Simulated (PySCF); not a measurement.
Input file:

```
{"job": {"kind": "nmr", "xc": "PBE0", "basis": "pcSseg-1"}, "charge": 0, "multiplicity": 1}
C      3.222874     0.505171     0.013652
C      2.047182     0.132487    -0.474464
Si     0.491262    -0.035488     0.537096
C     -0.711530    -1.384063    -0.024007
C     -1.104060     0.009706    -0.518975
F     -1.069649     0.176247    -1.885435
C     -2.381933     0.556252     0.033921
F     -3.483409    -0.119794    -0.337748
F     -2.359759     0.510349     1.382994
F     -2.595472     1.837949    -0.294857
H      4.101602     0.585761    -0.605894
H      3.358845     0.744097     1.055437
H      1.968105    -0.094338    -1.532121
H      0.354916     0.488070     1.880092
H     -1.413859    -1.843805     0.657544
H     -0.432714    -2.059657    -0.821501
```

Command:

```sh
OMP_NUM_THREADS=1 python probes_run.py task.json out
```

Geometry: GFN2-xTB.

The calculation used PBE0/pcSseg-1, SCF density, gas phase, non-relativistic in PySCF.

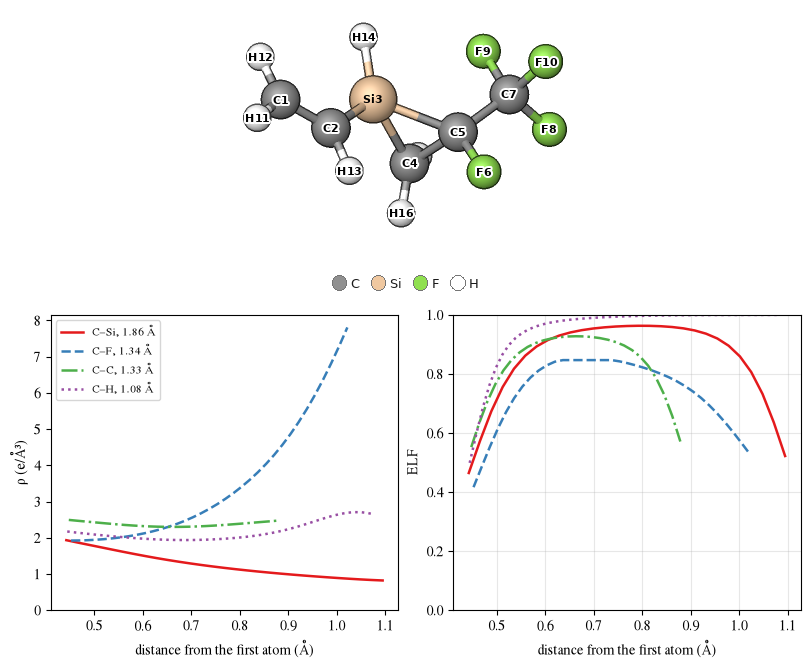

C5H6F4Si. Total electron density and ELF along straight lines between neighbouring atoms. The curves leave out the atomic cores. The structure is drawn too.

> What kind of bonding do the profiles show?

C–Si (1.86 Å): the density is about 0.96 e/Å³ at the midpoint; the ELF peaks at about 0.95 between the atoms: a shared electron pair.
C–F (1.34 Å): ρ at the midpoint is about 2.4 e/Å³; the ELF peaks at about 0.85 between the atoms; a polar covalent bond.
C–C (1.33 Å): ρ is about 2.3 e/Å³ halfway; the ELF peaks at about 0.95 between the atoms; a short, multiple covalent bond.
C–H (1.08 Å): ρ is about 2 e/Å³ halfway; the ELF climbs to about 1 towards the hydrogen, as it does in any bond to H; a covalent bond by its length.

Time and hardware: the PBE0/pcSseg-1 NMR shielding run behind this (16 atoms in its input) took 85 s on one thread of Arm Neoverse N1, with a peak memory of 0.92 GiB. The host was shared with other jobs.
